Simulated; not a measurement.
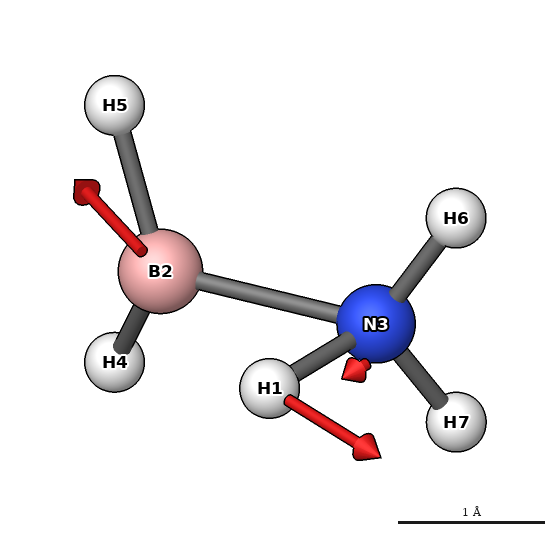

Arrows show the forces on the atoms, 0.9 Å of arrow for 1 eV/Å; forces under a tenth of the largest aren't drawn. Charge 0, doublet. Level of theory: PBE0-D4/def2-SVP.

List the force components in the frame of the picture (x right, y up, z towards the viewer), in eV/Å.

```tsv
atom	Fx	Fy	Fz
H1	0.71	−0.44	0.63
B2	−0.52	0.56	−0.79
N3	−0.20	−0.12	0.17
H4	0.00	0.00	0.00
H5	0.00	0.00	0.00
H6	0.00	0.00	0.00
H7	0.00	0.00	0.00
```

Run time: the PBE0-D4/def2-SVP run behind this (7 atoms in its input) needed 23 s of wall time on 2 threads of Arm Neoverse V1. The host was shared with other jobs. The program was a development build.
